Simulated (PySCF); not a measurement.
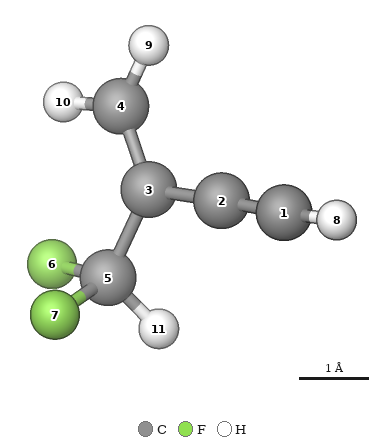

*The input geometry (ball-and-stick view, seen at a tilt; atoms are numbered from 1 in the order of the input).*

Bond lengths as drawn: C–C 1.23 to 1.50 Å, C–F 1.36 to 1.37 Å and C–H 1.03 to 1.10 Å.

## Geometry relaxation of C5H4F2

The run: geometry relaxation of C5H4F2, SMILES C#CC(=C)C(F)F. Method and program: PBE0-D3(BJ)/def2-SVP geometry optimisation, gas phase (PySCF 2.14.0).

It belongs to a series of runs on one base structure; here: constitutional isomer.

## Output
```
step   0  E = -391.80975449  max force = 0.066259
step   1  E = -391.81419695  max force = 0.010763
step   2  E = -391.81515090  max force = 0.006915
step   3  E = -391.81601701  max force = 0.006488
step   4  E = -391.81619846  max force = 0.001975
step   5  E = -391.81628112  max force = 0.000862
step   6  E = -391.81631224  max force = 0.000961
step   7  E = -391.81634494  max force = 0.001140
step   8  E = -391.81638036  max force = 0.001013
step   9  E = -391.81640342  max force = 0.000529
step  10  E = -391.81640972  max force = 0.000189
optimisation converged
```

## Trajectory as extended XYZ (Å, eV, eV/Å), 11 frames, from step=0 to step=10
```
11
Properties=species:S:1:pos:R:3:forces:R:3 step=0 energy=-10661.68648
C     2.0547   -1.4253    0.0261   -3.4072   2.8652  -0.3296
C     1.1186   -0.6257   -0.0590    1.6639  -1.4842   0.1947
C     0.0089    0.2692   -0.1538    0.9548  -0.2607  -0.0149
C     0.1980    1.5913   -0.2658   -2.7348  -0.4489   0.0928
C    -1.3271   -0.4071   -0.0819   -1.0567   0.6877   0.8559
F    -2.3291    0.4431   -0.4283    0.3791  -0.1581  -0.0632
F    -1.5874   -0.7954    1.2020    0.2890   0.0533  -0.4024
H     2.8567   -2.0610    0.0874    1.7804  -1.4659   0.1554
H     1.1359    2.0511   -0.2877    1.7752   0.6231  -0.0438
H    -0.6964    2.2325   -0.3113    0.2708  -0.0976  -0.0718
H    -1.3947   -1.2987   -0.7036    0.0856  -0.3138  -0.3733
11
Properties=species:S:1:pos:R:3:forces:R:3 step=1 energy=-10661.80736
C     2.1800   -1.2582   -0.0383    0.0239  -0.5534   0.2117
C     1.1218   -0.6631   -0.0197    0.2742   0.3566  -0.2268
C    -0.0080    0.2033   -0.1158   -0.1716  -0.1544   0.0933
C     0.1216    1.5301   -0.2419    0.3745   0.2186   0.0138
C    -1.3799   -0.4320   -0.0539    0.1618  -0.0300  -0.1264
F    -2.3201    0.4551   -0.4319   -0.0886  -0.0440   0.0494
F    -1.6510   -0.8187    1.2099   -0.0338  -0.0313   0.0604
H     3.0618   -1.8850    0.0037   -0.1940   0.2532  -0.0460
H     1.1169    1.9960   -0.2615   -0.2447  -0.1066  -0.0058
H    -0.7557    2.1702   -0.3227   -0.0841   0.0239  -0.0336
H    -1.4498   -1.3238   -0.7043   -0.0175   0.0674   0.0100
11
Properties=species:S:1:pos:R:3:forces:R:3 step=2 energy=-10661.83332
C     2.1567   -1.2978   -0.0220   -0.2268  -0.2664   0.1535
C     1.1320   -0.6464   -0.0304    0.2715   0.3556  -0.1494
C     0.0075    0.2288   -0.1243   -0.1675  -0.0552   0.0768
C     0.1144    1.5606   -0.2458    0.0790  -0.0106  -0.0419
C    -1.3529   -0.4300   -0.0584   -0.0015  -0.0597  -0.0473
F    -2.3270    0.4373   -0.3955    0.0077   0.0365   0.0100
F    -1.5977   -0.8548    1.2001    0.0253  -0.0272   0.0502
H     3.0127   -1.9464    0.0340    0.0299   0.0748  -0.0360
H     1.0900    2.0513   -0.2702   -0.0144  -0.0422  -0.0014
H    -0.7814    2.1777   -0.3363   -0.0082  -0.0230   0.0150
H    -1.4166   -1.3063   -0.7273    0.0050   0.0175  -0.0295
11
Properties=species:S:1:pos:R:3:forces:R:3 step=3 energy=-10661.85689
C     2.1077   -1.3370    0.0137   -0.2517   0.0451   0.0272
C     1.1468   -0.5997   -0.0499    0.0569   0.0557  -0.0003
C     0.0119    0.2602   -0.1417    0.0488   0.0215   0.0295
C     0.1141    1.5922   -0.2608   -0.3336  -0.1294  -0.0832
C    -1.3295   -0.4331   -0.0670   -0.0559   0.0233   0.1142
F    -2.3390    0.4238   -0.3192    0.0683   0.0303   0.0012
F    -1.5132   -0.9304    1.1785    0.0251   0.0007  -0.0763
H     2.9358   -2.0079    0.0931    0.2171  -0.1181  -0.0073
H     1.0855    2.0752   -0.2978    0.1770   0.1055   0.0022
H    -0.7888    2.2028   -0.3445    0.0601  -0.0139   0.0268
H    -1.3936   -1.2721   -0.7804   -0.0120  -0.0207  -0.0338
11
Properties=species:S:1:pos:R:3:forces:R:3 step=4 energy=-10661.86182
C     2.0825   -1.3734    0.0317   -0.0548   0.0222  -0.0120
C     1.1565   -0.5947   -0.0521    0.0019   0.1016   0.0326
C     0.0270    0.2729   -0.1464    0.0291  -0.0307   0.0033
C     0.1017    1.6053   -0.2752   -0.0591  -0.0811  -0.0337
C    -1.3093   -0.4260   -0.0671   -0.0541   0.0019   0.0870
F    -2.3180    0.4419   -0.2798   -0.0283  -0.0160   0.0107
F    -1.4708   -0.9576    1.1666   -0.0072   0.0081  -0.0683
H     2.9036   -2.0582    0.1147    0.0744  -0.0476  -0.0049
H     1.0639    2.1128   -0.3178    0.0821   0.0449  -0.0029
H    -0.8139    2.1958   -0.3472    0.0402   0.0011   0.0031
H    -1.3856   -1.2449   -0.8034   -0.0241  -0.0044  -0.0149
11
Properties=species:S:1:pos:R:3:forces:R:3 step=5 energy=-10661.86407
C     2.0819   -1.3734    0.0355    0.0269   0.0013  -0.0175
C     1.1569   -0.5930   -0.0486   -0.0348  -0.0243   0.0443
C     0.0233    0.2691   -0.1441    0.0370  -0.0075   0.0044
C     0.1112    1.5996   -0.2824   -0.0049  -0.0078  -0.0132
C    -1.3193   -0.4230   -0.0628   -0.0236  -0.0330   0.0194
F    -2.3261    0.4508   -0.2587    0.0093   0.0278   0.0057
F    -1.4787   -0.9714    1.1620    0.0195   0.0091  -0.0096
H     2.9120   -2.0526    0.1132   -0.0225   0.0184  -0.0053
H     1.0805    2.0999   -0.3255   -0.0093  -0.0182  -0.0081
H    -0.7962    2.2005   -0.3557   -0.0052   0.0205  -0.0035
H    -1.4079   -1.2327   -0.8090    0.0076   0.0138  -0.0167
11
Properties=species:S:1:pos:R:3:forces:R:3 step=6 energy=-10661.86492
C     2.0814   -1.3753    0.0367    0.0322   0.0049  -0.0148
C     1.1529   -0.5985   -0.0425   -0.0233  -0.0481   0.0312
C     0.0209    0.2647   -0.1396   -0.0085   0.0084  -0.0030
C     0.1163    1.5937   -0.2867    0.0494   0.0114  -0.0149
C    -1.3265   -0.4187   -0.0585    0.0175  -0.0058  -0.0045
F    -2.3258    0.4666   -0.2418    0.0012   0.0103   0.0071
F    -1.4842   -0.9774    1.1608    0.0052  -0.0078   0.0068
H     2.9172   -2.0484    0.1081   -0.0342   0.0173  -0.0002
H     1.0927    2.0808   -0.3347   -0.0346  -0.0020  -0.0037
H    -0.7837    2.2056   -0.3639   -0.0019  -0.0013  -0.0009
H    -1.4234   -1.2190   -0.8141   -0.0029   0.0126  -0.0031
11
Properties=species:S:1:pos:R:3:forces:R:3 step=7 energy=-10661.86581
C     2.0743   -1.3880    0.0405    0.0411   0.0093  -0.0100
C     1.1453   -0.6115   -0.0333   -0.0126  -0.0586   0.0070
C     0.0205    0.2593   -0.1344   -0.0013   0.0385  -0.0046
C     0.1307    1.5853   -0.2973    0.0229   0.0475  -0.0136
C    -1.3350   -0.4075   -0.0508    0.0478   0.0352  -0.0322
F    -2.3214    0.4984   -0.2027   -0.0122  -0.0207   0.0118
F    -1.4858   -0.9917    1.1561   -0.0109  -0.0191   0.0161
H     2.9139   -2.0564    0.1049   -0.0295  -0.0016   0.0084
H     1.1095    2.0666   -0.3550   -0.0216  -0.0315   0.0054
H    -0.7628    2.2063   -0.3787   -0.0102  -0.0065  -0.0001
H    -1.4516   -1.1870   -0.8255   -0.0135   0.0076   0.0118
11
Properties=species:S:1:pos:R:3:forces:R:3 step=8 energy=-10661.86678
C     2.0621   -1.4040    0.0448    0.0320   0.0211  -0.0069
C     1.1385   -0.6214   -0.0290   -0.0069  -0.0257  -0.0115
C     0.0227    0.2605   -0.1339   -0.0521   0.0245   0.0078
C     0.1424    1.5842   -0.3090    0.0449   0.0203  -0.0025
C    -1.3380   -0.3948   -0.0449    0.0230   0.0187  -0.0400
F    -2.3190    0.5227   -0.1580    0.0059  -0.0153   0.0087
F    -1.4763   -1.0102    1.1475   -0.0073  -0.0155   0.0241
H     2.8979   -2.0763    0.1097   -0.0154  -0.0191   0.0116
H     1.1269    2.0514   -0.3731   -0.0085   0.0030   0.0002
H    -0.7445    2.2143   -0.3925   -0.0077  -0.0147   0.0026
H    -1.4750   -1.1524   -0.8377   -0.0080   0.0027   0.0058
11
Properties=species:S:1:pos:R:3:forces:R:3 step=9 energy=-10661.86740
C     2.0537   -1.4145    0.0465    0.0050   0.0272  -0.0028
C     1.1352   -0.6261   -0.0303    0.0024  -0.0084  -0.0140
C     0.0247    0.2633   -0.1355   -0.0140   0.0067   0.0073
C     0.1504    1.5860   -0.3147    0.0002  -0.0010  -0.0016
C    -1.3374   -0.3874   -0.0433   -0.0016   0.0128  -0.0080
F    -2.3160    0.5351   -0.1291    0.0047  -0.0057  -0.0008
F    -1.4657   -1.0233    1.1401   -0.0022  -0.0090   0.0074
H     2.8808   -2.0963    0.1177   -0.0008  -0.0199   0.0067
H     1.1352    2.0505   -0.3840    0.0084   0.0046   0.0025
H    -0.7359    2.2173   -0.3967    0.0001  -0.0064   0.0034
H    -1.4873   -1.1307   -0.8470   -0.0020  -0.0009   0.0002
11
Properties=species:S:1:pos:R:3:forces:R:3 step=10 energy=-10661.86757
C     2.0523   -1.4160    0.0447   -0.0009   0.0092   0.0018
C     1.1352   -0.6261   -0.0340   -0.0015   0.0045  -0.0074
C     0.0256    0.2650   -0.1371    0.0050  -0.0050   0.0061
C     0.1518    1.5879   -0.3142   -0.0097  -0.0059   0.0011
C    -1.3362   -0.3860   -0.0440   -0.0083  -0.0025   0.0033
F    -2.3152    0.5363   -0.1238    0.0022   0.0016   0.0003
F    -1.4615   -1.0271    1.1375    0.0006   0.0026  -0.0052
H     2.8732   -2.1048    0.1213    0.0022  -0.0074  -0.0002
H     1.1364    2.0529   -0.3835    0.0063   0.0033   0.0008
H    -0.7355    2.2182   -0.3935    0.0031   0.0010   0.0025
H    -1.4884   -1.1264   -0.8497    0.0010  -0.0012  -0.0032
```

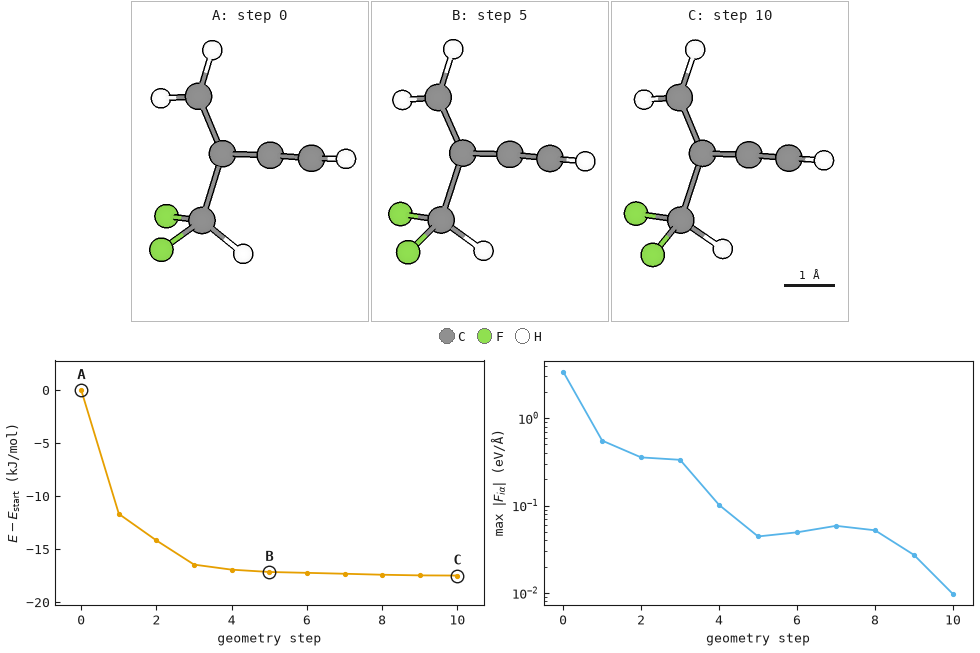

*Frames of the relaxation (ball-and-stick view, seen at a tilt) above the curves, on which the letters mark them (steps are counted from 0).*

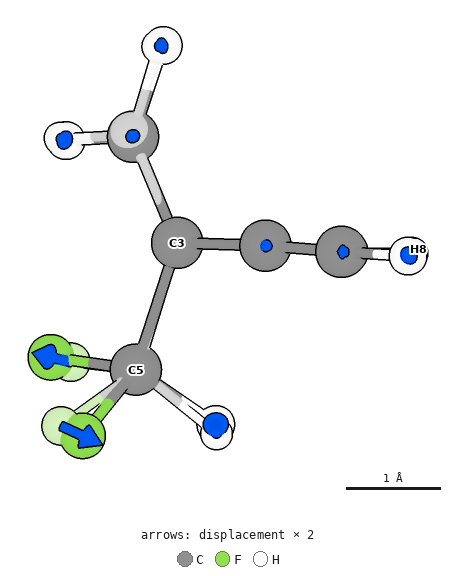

*Start (faint) and end (solid) with the displacements as blue arrows, magnified 2 times (ball-and-stick view, seen at a tilt). The two geometries are laid on each other by the best rigid fit.*

The largest move after the best rigid fit is that of F6, 0.27 Å. Largest moves by element: F 0.27 Å, H 0.25 Å, C 0.07 Å. Among the contacts that change: C1–H8 1.025 → 1.074 Å, C4–H9 1.045 → 1.091 Å, C1–C2 1.234 → 1.213 Å, C5–F7 1.366 → 1.350 Å. Among the angles that change: C4–C3–C5 125.1° → 121.2°, C3–C4–H9 124.2° → 120.9°, C2–C3–C4 120.9° → 123.5°. The energy falls by 17.5 kJ/mol in 10 geometry steps. Largest force component: 3.4 eV/Å at the start, 0.0097 eV/Å at the end. (Atoms are counted from 1 in the order of the input.)

The run was set up as follows.

## The input
```
{"job": {"xc": "PBE0", "basis": "def2-SVP", "d3": "d3bj", "grid": 1, "shake": 0.01, "kind": "geom"}, "charge": 0, "multiplicity": 1}
C      2.054660    -1.425350     0.026140
C      1.118560    -0.625710    -0.058950
C      0.008910     0.269230    -0.153770
C      0.198040     1.591290    -0.265800
C     -1.327120    -0.407060    -0.081850
F     -2.329100     0.443120    -0.428300
F     -1.587420    -0.795370     1.201970
H      2.856720    -2.060960     0.087420
H      1.135920     2.051140    -0.287650
H     -0.696380     2.232550    -0.311340
H     -1.394680    -1.298720    -0.703620
```

The first line tells a small driver script what to run in PySCF; the rest is the geometry in Å.

Launched with:
```bash
OMP_NUM_THREADS=1 python <driver script> task.json out
```

## Summary

| quantity | value |
| --- | --- |
| outcome | converged |
| total energy | −391.816410 hartree |
| dipole moment | 1.83 D |
| point group | C1 |
| hardware | 1 CPU thread, shared host |
| wall time | 35 s |
| peak memory | 0.51 GiB |

Hardware: one thread of Intel Xeon 6975P-C. The machine was shared with other jobs.
